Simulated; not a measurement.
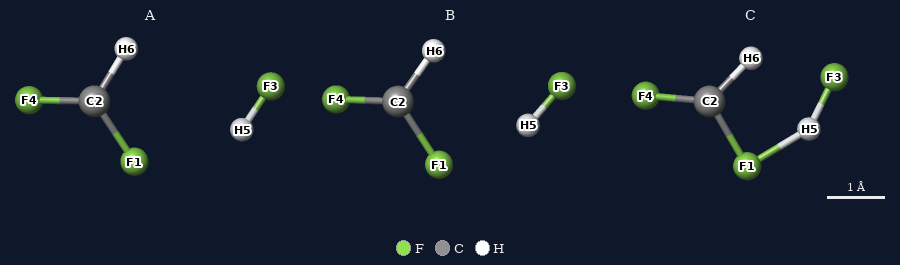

3 geometries from one relaxation of CH$_{2}$F$_{3}$ (multiplicity 2) (started from a transition state, displaced along its imaginary mode), in shuffled order. A ball-and-stick model, seen face on.

All numbers below come from an electronic-structure code, UKS PBE0-D4/def2-TZVP. Settings: force threshold 0.005 eV/Å; at most 200 steps.

Q: Order the frames from highest to lowest energy.

A: C, B, A. They are steps 0, 3, 11, at +27.0 kcal/mol, +1.41 kcal/mol relative to the last. F3 moves most after the best rigid fit: 0.67 Å. By element the largest moves are F 0.67 Å, H 0.60 Å, C 0.27 Å. Near-neighbour distances that change, for instance: F1–H5 1.285 → 2.010 Å, F3–H5 1.030 → 0.924 Å, F1–C2 1.381 → 1.336 Å, C2–H6 1.069 → 1.089 Å. Among the angles between lasting bonds that change: F1–C2–H6 103.4° → 113.6°, F4–C2–H6 118.5° → 115.3°. Over 10 accepted moves (11 points after the start) the energy falls by 27.0 kcal/mol. Largest force component: 2.7 eV/Å at the start, 0.0016 eV/Å at the end. The line search rejected the trial step at point 6 of the run, counted from 0.

Timing: the PBE0-D4/def2-TZVP run behind this (6 atoms in its input) took 18 s (wall time) on 4 threads of Arm Neoverse V1. Launch command: `dft run in.yaml --threads 4 --pin off --events-out ev --progress --plain --max-ram 9574MiB`. The host was shared, so the time is rough. The program was a development build.
